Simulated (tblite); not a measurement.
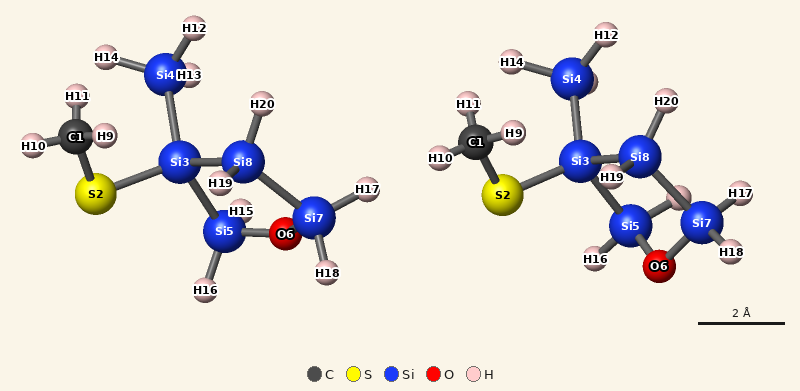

Two geometries of CH12OSSi5, drawn at one scale. One is the start of a relaxation, the other its converged end. The picture is a ball-and-stick view, seen from a free direction.

Level of theory: GFN2-xTB geometry optimisation, gas phase (tblite 0.8.0). 

Q: Which geometry has the lower energy?

A: The left one is the relaxed one. The atom that moves furthest after the best rigid fit is H15 (1.18 Å). Largest moves by element: H 1.18 Å, O 1.11 Å, Si 0.30 Å, C 0.19 Å, S 0.18 Å. Near-neighbour distances that change, for instance: Si5–Si7 2.775 → 3.087 Å, Si3–Si4 2.198 → 2.353 Å, Si3–Si8 2.257 → 2.390 Å, Si5–O6 1.731 → 1.636 Å. Among the angles between lasting bonds that change: Si5–O6–Si7 107.4° → 141.1°, H19–Si8–H20 113.8° → 103.0°, Si3–Si5–H16 112.2° → 122.8°. Groups turn about Si5–O6 by about 80°, O6–Si7 by about 75°, Si3–Si5 by about 50°. Over 135 geometry steps the energy falls by 145.3 kJ/mol.

Time and hardware: the GFN2-xTB geometry optimisation behind this (20 atoms in its input) took 3.5 s of wall time on one thread of Arm Neoverse N1, with a peak memory of 0.18 GiB. The host was shared with other jobs, which can slow a run.
